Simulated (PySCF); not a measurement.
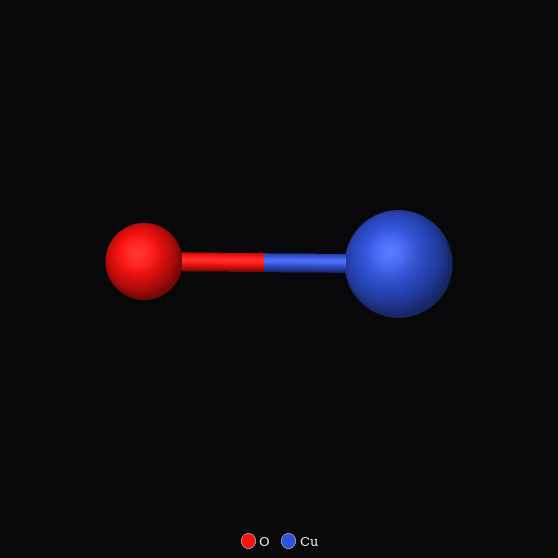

(Drawn from a calculation with PySCF.)

Every bond is drawn as one stick, whatever its order.

Charge 0, doublet.

> What is the molecular formula?

CuO, 2 atoms: 1 copper and 1 oxygen.

> What is the point group of this geometry?

C∞v.

> What is its SMILES?

[O]=[Cu]

Timing: the PBE0-D3(BJ)/def2-SVP geometry optimisation behind this (2 atoms in its input) needed 4.5 s of wall time on one thread (processor not recorded).
